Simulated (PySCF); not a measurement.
The calculation's input:

```
{"job": {"kind": "nmr", "xc": "PBE0", "basis": "pcSseg-1"}, "charge": 0, "multiplicity": 1}
C     -2.177569    -1.832111    -0.033161
C     -1.711445    -0.421366    -0.041618
N     -2.509260     0.531575    -0.465963
C     -2.019813     1.775189    -0.454917
N     -0.821726     2.123979    -0.063899
N     -0.008630     1.192039     0.371432
C     -0.405220    -0.067660     0.399414
O      0.435270    -0.974106     0.833246
Si     1.983502    -0.545027     1.327109
Si     2.938979     0.804131    -0.280030
H     -1.549888    -2.429238    -0.693550
H     -2.082683    -2.245513     0.969765
H     -3.211016    -1.878536    -0.363163
H     -2.674127     2.561634    -0.800972
H      2.424429    -1.928778     1.516718
H      1.810025     0.059460     2.651835
H      2.896921     2.226316     0.050850
H      2.318973     0.622946    -1.600282
H      4.353474     0.434317    -0.447591
```

Command:

```sh
OMP_NUM_THREADS=1 python probes_run.py task.json out
```

Geometry: GFN2-xTB.

Method: PBE0/pcSseg-1, SCF density, gas phase, non-relativistic (PySCF).

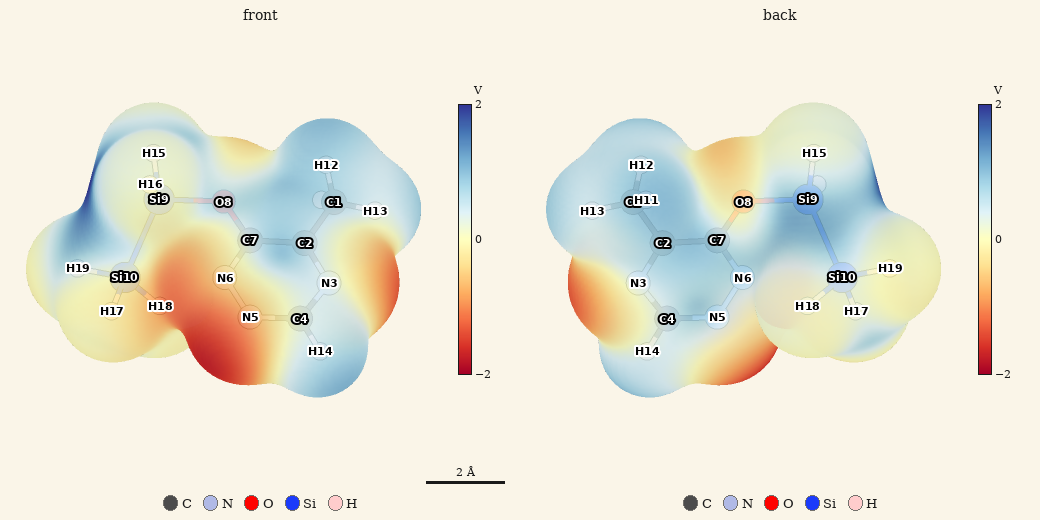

C$_{4}$H$_{9}$N$_{3}$OSi$_{2}$ (SMILES Cc1ncnnc1O[SiH2][SiH3]). The electrostatic potential painted on the density surface at 0.002 e/bohr³, seen from the front and from behind; red is negative and blue positive.

### Describe the electrostatic potential map.

The most negative region (about −1.7 V) lies over N5, the most positive (about +1.9 V) over Si9. N5 is a likely acceptor of a hydrogen bond.

### How polar is the molecule by this calculation?

Its dipole moment is 2.13 D.

Run time: the PBE0/pcSseg-1 NMR shielding run behind this (19 atoms in its input) took 1.8 min of wall time on one thread of Arm Neoverse N1, with a peak memory of 1 GiB. The host was shared with other jobs.
